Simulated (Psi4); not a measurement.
# C2H6Ga (SMILES C[Ga]C): UB3LYP/6-31G(d) (Cartesian functions)

Aim: the vertical ionisation energy of C2H6Ga at UB3LYP/6-31G* (Cartesian functions), from 2 runs. 

The results are computed with Psi4 1.11.

4 further runs of the same task are left out: 4 that didn't finish.

### Step 1. Starting point

The species is C2H6Ga (9 atoms), meant as a doublet with charge 0. As SMILES, `C[Ga]C`. The coordinates come from a PBE0-D4/def2-TZVP relaxation.

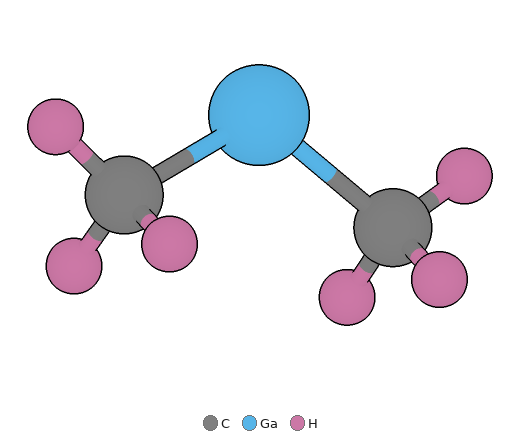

Viewed from a chosen angle; carbon grey, gallium blue, hydrogen pink.

### Step 2. A single-point energy at UB3LYP/6-31G(d) (Cartesian functions)

File c2h6ga.xyz:

```xyz
9
C2H6Ga
C     -1.246620     1.163020     0.175280
Ga     0.456630     0.385560     0.873010
C      1.273950    -1.139610    -0.126050
H     -2.014290     0.382510     0.177460
H     -1.092470     1.479700    -0.861100
H     -1.602690     2.011340     0.758180
H      2.201980    -1.496820     0.318200
H      1.469380    -0.822030    -1.155250
H      0.554120    -1.963680    -0.159730
```

File job.py:

```python
import psi4

psi4.set_memory('2200 MB')
psi4.set_num_threads(1)
psi4.set_output_file('psi4.out', False)

with open('c2h6ga.xyz') as f:
    atoms = ''.join(f.readlines()[2:])
molecule = psi4.geometry('0 2\n' + atoms + 'symmetry c1')

psi4.set_options({
    'basis': '6-31G*',
    'reference': 'uks',
    'puream': False,
    'e_convergence': 1e-09,
    'd_convergence': 1e-08,
    'scf_type': 'pk',
    'dft_radial_points': 99,
    'dft_spherical_points': 590,
    'maxiter': 100,
})

e = psi4.energy("b3lyp", molecule=molecule)
print('E =', round(e, 9))
for k, v in sorted(psi4.core.scalar_variables().items()):
    print(f'{k:45s} {v:18.10f}')
```

Command:

```sh
$ python job.py
```

psi4.out:

```text
[...]
  Running in c1 symmetry.
[...]
  Nuclear repulsion =  167.444230096275078
[...]
  Multiplicity = 2
[...]
  Nalpha       = 25
  Nbeta        = 24
[...]
    Number of basis functions: 77
[...]
   @UKS iter   1: -2002.22000760312858   -1.69343e+00   4.17132e-02 ADIIS/DIIS
[...]
   @UKS iter  14: -2004.41739402277994   -1.11413e-11   3.71623e-09 DIIS
[...]
   @S^2 Observed:                7.516548636E-01
[...]
    Orbital Energies [Eh]
    ---------------------
    Alpha Occupied:
       1A   -372.542938     2A    -45.927036     3A    -40.684111
       4A    -40.681908     5A    -40.680219     6A    -10.164691
       7A    -10.164687     8A     -5.491908     9A     -3.779192
      10A     -3.772282    11A     -3.767529    12A     -0.812674
      13A     -0.809342    14A     -0.806879    15A     -0.805874
      16A     -0.802328    17A     -0.681278    18A     -0.668075
      19A     -0.401088    20A     -0.397780    21A     -0.389616
      22A     -0.388853    23A     -0.388778    24A     -0.270933
      25A     -0.166721
    Alpha Virtual:
[...]
  @UKS Final Energy: -2004.41739402277994
   => Energetics <=
    Nuclear Repulsion Energy =            167.4442300962750778
    One-Electron Energy =               -3123.0210410205090739
    Two-Electron Energy =                1022.1308895930653762
    DFT Exchange-Correlation Energy =     -70.9714726916114103
    Empirical Dispersion Energy =           0.0000000000000000
    VV10 Nonlocal Energy =                  0.0000000000000000
    Total Energy =                      -2004.4173940227799449
[...]
 Multipole Moments:
 ------------------------------------------------------------------------------------
     Multipole            Electronic (a.u.)      Nuclear  (a.u.)        Total (a.u.)
 ------------------------------------------------------------------------------------
 L = 1.  Multiply by 2.5417464519 to convert [e a0] to [Debye]
 Dipole X            :          3.0201957           -3.1510361           -0.1308404
 Dipole Y            :          2.5503637           -2.6608883           -0.1105247
 Dipole Z            :          5.7718861           -6.0217799           -0.2498938
 Magnitude           :                                                    0.3029552
[...]
```

Standard output:

```text
E = -2004.417394023
CURRENT ENERGY                                  -2004.4173940228
CURRENT REFERENCE ENERGY                        -2004.4173940228
DD SOLVATION ENERGY                                 0.0000000000
DFT FUNCTIONAL TOTAL ENERGY                     -2004.4173940228
DFT TOTAL ENERGY                                -2004.4173940228
DFT VV10 ENERGY                                     0.0000000000
DFT XC ENERGY                                     -70.9714726916
GRID ELECTRONS ALPHA                               24.9999997807
GRID ELECTRONS BETA                                23.9999997552
GRID ELECTRONS TOTAL                               48.9999995360
NUCLEAR REPULSION ENERGY                          167.4442300963
ONE-ELECTRON ENERGY                             -3123.0210410205
PCM POLARIZATION ENERGY                             0.0000000000
PE ENERGY                                           0.0000000000
SCF ITERATION ENERGY                            -2004.4173940228
SCF ITERATIONS                                     14.0000000000
SCF TOTAL ENERGY                                -2004.4173940228
TWO-ELECTRON ENERGY                              1022.1308895931
XC GRID RADIAL POINTS                              99.0000000000
XC GRID SPHERICAL POINTS                          590.0000000000
XC GRID TOTAL POINTS                           501178.0000000000
```

It took 34 s on 1 thread of Intel Xeon Platinum 8259CL at 2.50GHz (Skylake/Cascade Lake), shared host; peak memory 1.2 GiB.

### Step 3. The singlet cation: energy and gradient at B3LYP/6-31G(d) (Cartesian functions)

File calc.inp:

```
memory 2.2 GB

molecule m {
  1 1
  C     -1.246620     1.163020     0.175280
  Ga     0.456630     0.385560     0.873010
  C      1.273950    -1.139610    -0.126050
  H     -2.014290     0.382510     0.177460
  H     -1.092470     1.479700    -0.861100
  H     -1.602690     2.011340     0.758180
  H      2.201980    -1.496820     0.318200
  H      1.469380    -0.822030    -1.155250
  H      0.554120    -1.963680    -0.159730
  symmetry c1
  no_reorient
  no_com
}

set globals {
  basis 6-31G*
  puream false
  e_convergence 1e-09
  d_convergence 1e-08
  scf_type pk
  dft_radial_points 99
  dft_spherical_points 590
}

energy_value, wavefunction = gradient("b3lyp", return_wfn=True)
oeprop(wavefunction, "DIPOLE", "QUADRUPOLE", "MULLIKEN_CHARGES", title="B3LYP")
```

Command:

```sh
$ psi4 calc.inp calc.out -n 1
```

calc.out:

```text
[...]
  Running in c1 symmetry.
[...]
  Nuclear repulsion =  167.444230096275078
[...]
  Multiplicity = 1
[...]
  Nalpha       = 24
  Nbeta        = 24
[...]
    Number of basis functions: 77
[...]
   @RKS iter   1: -2002.21498607449189   -1.68841e+00   4.07755e-02 ADIIS/DIIS
[...]
   @RKS iter  12: -2004.16314086610396   -4.50200e-11   6.90174e-09 DIIS
[...]
  @RKS Final Energy: -2004.16314086610396
   => Energetics <=
    Nuclear Repulsion Energy =            167.4442300962750778
    One-Electron Energy =               -3110.6344895871989138
    Two-Electron Energy =                1009.7630194086001438
    DFT Exchange-Correlation Energy =     -70.7359007837804796
    Empirical Dispersion Energy =           0.0000000000000000
    VV10 Nonlocal Energy =                  0.0000000000000000
    Total Energy =                      -2004.1631408661041860
[...]
  -Total Gradient:
     Atom            X                  Y                   Z
    ------   -----------------  -----------------  -----------------
       1        0.006091838104    -0.018146062014    -0.016178144171
       2        0.020819301307     0.017529403748     0.040206923196
       3       -0.020686075567     0.005950670740    -0.012785312434
       4       -0.004116189910     0.006244481522    -0.005660138953
       5       -0.010077094038     0.000124287890     0.000279107626
       6        0.003070784949    -0.001867006489     0.000798529620
       7       -0.001974745168     0.002785479519     0.001386741543
       8        0.000787825579    -0.009717307350    -0.001134253650
       9        0.006087071254    -0.002901748161    -0.006908540165
[...]
 Multipole Moments:
 ------------------------------------------------------------------------------------
     Multipole            Electronic (a.u.)      Nuclear  (a.u.)        Total (a.u.)
 ------------------------------------------------------------------------------------
 L = 1.  Multiply by 2.5417464519 to convert [e a0] to [Debye]
 Dipole X            :        -25.4844467           26.1453814            0.6609347
 Dipole Y            :        -21.5216508           22.0792577            0.5576069
 Dipole Z            :        -48.6903373           49.9576502            1.2673129
 Magnitude           :                                                    1.5342236
 L = 2.  Multiply by 1.3450342976 to convert [e a0^2] to [Debye ang]
 Quadrupole XX       :       -160.7103720          145.2002546          -15.5101174
 Quadrupole XY       :         81.6365391          -82.6866481           -1.0501089
[...]
```

It took 26 s on 1 thread of Intel Xeon Platinum 8259CL at 2.50GHz (Skylake/Cascade Lake), shared host; peak memory 1.2 GiB.

### Step 4. Summary of results

Level: UB3LYP/6-31G* (Cartesian functions).

| quantity | value |
| --- | --- |
| doublet C2H6Ga: total energy | -2004.41739 Eh |
| doublet C2H6Ga: dipole moment | 0.77 D |
| doublet C2H6Ga: HOMO energy (highest over α and β) | -4.54 eV |
| doublet C2H6Ga: LUMO energy (lowest over α and β) | -2.12 eV |
| doublet C2H6Ga: ⟨S²⟩ | 0.752 |
| singlet cation: total energy | -2004.16314 Eh |
| singlet cation: HOMO energy | -13.34 eV |
| singlet cation: LUMO energy | -9.26 eV |
| singlet cation: HOMO–LUMO gap | 4.09 eV |
| singlet cation: largest force on an atom | 2.497 eV/Å |
| vertical ionisation energy (to the singlet cation) | 6.919 eV |

What this shows: The vertical ionisation energy comes to 6.92 eV (668 kJ/mol). Only the singlet of the ionised species was computed; a triplet could lie lower. Mulliken charges (singlet cation) run from -0.58 on C1 to +0.67 on Ga2; they depend strongly on the basis.
